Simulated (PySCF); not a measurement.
```tsv
atom	x (Å)	y (Å)	z (Å)
C	-2.8088	-0.2491	1.1194
C	-2.2667	0.4128	-0.0992
S	-3.2650	1.1507	-1.1717
C	-0.8469	0.3888	-0.3126
C	-0.2097	0.9556	-1.3683
S	1.4998	0.8388	-1.4910
B	1.7411	-0.1023	0.0281
Si	3.5019	-0.6797	0.6987
S	0.2014	-0.4290	0.8563
H	-2.5241	-1.3017	1.1345
H	-3.8918	-0.1663	1.1413
H	-2.3913	0.2131	2.0149
H	-0.7293	1.4822	-2.1497
H	4.3821	-1.1306	-0.3844
H	4.2048	0.4112	1.3860
H	3.3949	-1.7857	1.6561
```

Geometry: GFN2-xTB.

Level of theory: PBE0/pcSseg-1, SCF density, gas phase, non-relativistic in PySCF 2.14.0.

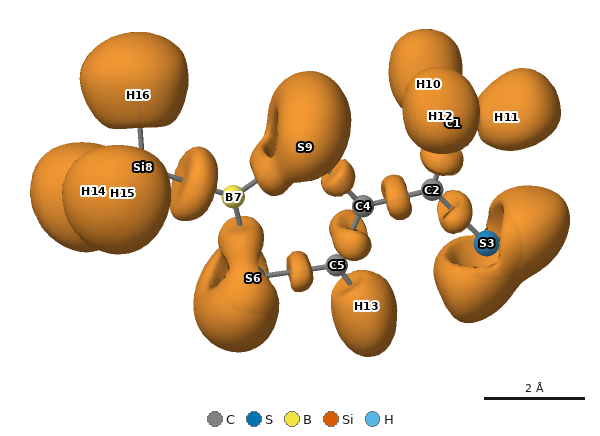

C4H7BS3Si (SMILES CC(=S)C1=CSB([SiH3])S1). Isosurface of the electron localisation function at 0.8 (orange), seen at a tilt. Only the valence region is drawn (cores and ρ < 0.01 e/Å³ removed).

### Describe the localisation domains.

The surface consists of one region between bonded B–Si atoms (shared pairs), three regions between bonded C–C atoms (shared pairs), three regions between bonded C–S atoms (shared pairs), seven regions around hydrogen nuclei, two regions on S in which the atom's valence shell and bonds are merged and one ring or bowl of non-bonding electrons around S.

Values along some short contacts:
C–C (1.36 Å): the ELF peaks at about 0.95 between the atoms, as expected for a covalent bond. C–S (1.64 Å): the ELF peaks at about 0.90 between the atoms: a covalent bond.

The PBE0/pcSseg-1 NMR shielding run behind this (16 atoms in its input) needed 69 s of wall time on one thread of Arm Neoverse V1, with a peak memory of 0.98 GiB. The host was shared with other jobs, which can slow a run.
